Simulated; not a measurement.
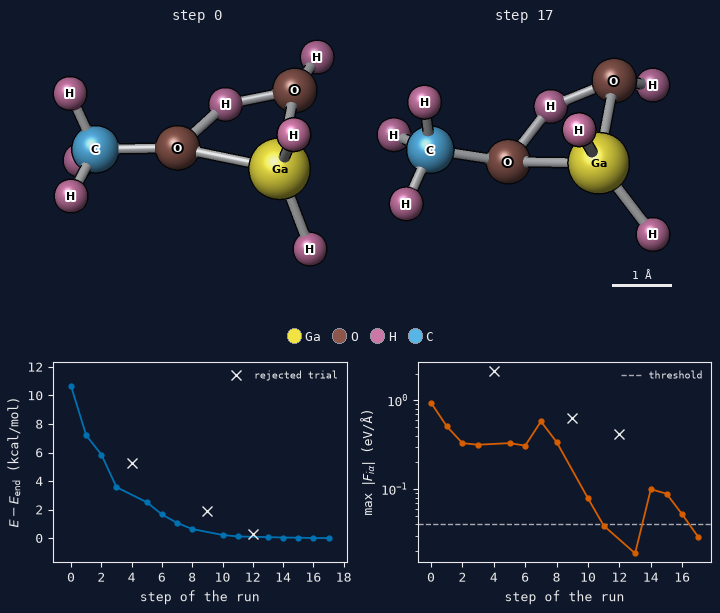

First and last geometry of a constrained relaxation of CH7GaO2, with the history of the run. The picture is a ball-and-stick view, seen from a free direction.

The reaction that was planned forms Ga1–O6, O2–H5 and breaks Ga1–O2, H5–O6 (atoms numbered from 1 in input order).

Level of theory: RKS PBE0-D4/def2-SVP.

The input:
```yaml
crystal:
  periodic: [false, false, false]
  atoms:
    - {symbol: Ga, position_ang: [-0.876800, -0.476400, -1.213900]}
    - {symbol: O, position_ang: [0.425100, -1.740900, -0.683200]}
    - {symbol: H, position_ang: [-0.526800, 0.174800, -2.562800]}
    - {symbol: H, position_ang: [-2.281000, -0.973200, -0.834700]}
    - {symbol: H, position_ang: [0.533300, -0.780300, 0.038000]}
    - {symbol: O, position_ang: [0.008900, 0.356800, 0.228000]}
    - {symbol: C, position_ang: [0.350400, 1.288800, 1.228400]}
    - {symbol: H, position_ang: [1.050700, -2.465600, -0.672200]}
    - {symbol: H, position_ang: [0.127800, 0.882100, 2.218800]}
    - {symbol: H, position_ang: [1.415700, 1.529700, 1.169300]}
    - {symbol: H, position_ang: [-0.227300, 2.204200, 1.084200]}
basis:
  gaussian: {orbitals: def2-SVP}
hamiltonian: {xc: pbe0, dispersion: d4}
relax: {f_tol: 0.04, max_steps: 150, escape_saddle: false, constraints: [{distance: [0, 5]}, {distance: [1, 4]}, {distance: [0, 1]}, {distance: [4, 5]}]}
```

Command:
```bash
dft run in.yaml --threads 8 --pin off --events-out ev --progress --plain --max-ram 19148MiB
```

> Read the history and describe the run.

It converged. H4 moves most after the best rigid fit: 0.72 Å. Largest moves by element: H 0.72 Å, O 0.54 Å, Ga 0.17 Å, C 0.15 Å. Near-neighbour distances that change, for instance: Ga1–H3 1.538 → 1.568 Å, C7–H9 1.094 → 1.107 Å, C7–H10 1.094 → 1.103 Å, O6–C7 1.409 → 1.402 Å. Bond angles that change, for instance: Ga1–O2–H8 163.6° → 120.7°, Ga1–O6–C7 161.5° → 127.9°, H5–O2–H8 122.5° → 114.1°. The energy falls by 10.7 kcal/mol in 14 accepted moves (17 points after the start). The largest force component left free by the constraints goes from 0.94 to 0.029 eV/Å. The line search rejected the trial steps at points 4, 9, 12 of the run, counted from 0. The forces were under the threshold at step 11 (counted from 0), but the run went on from there. Cost: 22 s on 8 threads of Intel Xeon Platinum 8488C, with other jobs on the host.

```json
{"step": "0", "E − E(0), kcal/mol": "0.00", "largest force component, eV/Å": "0.9416", "note": ""}
{"step": "1", "E − E(0), kcal/mol": "-3.45", "largest force component, eV/Å": "0.5116", "note": ""}
{"step": "2", "E − E(0), kcal/mol": "-4.79", "largest force component, eV/Å": "0.3298", "note": ""}
{"step": "3", "E − E(0), kcal/mol": "-7.09", "largest force component, eV/Å": "0.3169", "note": ""}
{"step": "4", "E − E(0), kcal/mol": "-5.41", "largest force component, eV/Å": "2.1538", "note": "rejected"}
{"step": "5", "E − E(0), kcal/mol": "-8.14", "largest force component, eV/Å": "0.3303", "note": ""}
{"step": "6", "E − E(0), kcal/mol": "-8.99", "largest force component, eV/Å": "0.3094", "note": ""}
{"step": "7", "E − E(0), kcal/mol": "-9.59", "largest force component, eV/Å": "0.5798", "note": ""}
{"step": "8", "E − E(0), kcal/mol": "-10.02", "largest force component, eV/Å": "0.3397", "note": ""}
{"step": "9", "E − E(0), kcal/mol": "-8.75", "largest force component, eV/Å": "0.6351", "note": "rejected"}
{"step": "10", "E − E(0), kcal/mol": "-10.43", "largest force component, eV/Å": "0.0787", "note": ""}
{"step": "11", "E − E(0), kcal/mol": "-10.54", "largest force component, eV/Å": "0.0387", "note": ""}
{"step": "12", "E − E(0), kcal/mol": "-10.38", "largest force component, eV/Å": "0.4207", "note": "rejected"}
{"step": "13", "E − E(0), kcal/mol": "-10.58", "largest force component, eV/Å": "0.0189", "note": ""}
{"step": "14", "E − E(0), kcal/mol": "-10.61", "largest force component, eV/Å": "0.0998", "note": ""}
{"step": "15", "E − E(0), kcal/mol": "-10.62", "largest force component, eV/Å": "0.0890", "note": ""}
{"step": "16", "E − E(0), kcal/mol": "-10.64", "largest force component, eV/Å": "0.0520", "note": ""}
{"step": "17", "E − E(0), kcal/mol": "-10.65", "largest force component, eV/Å": "0.0293", "note": ""}
```
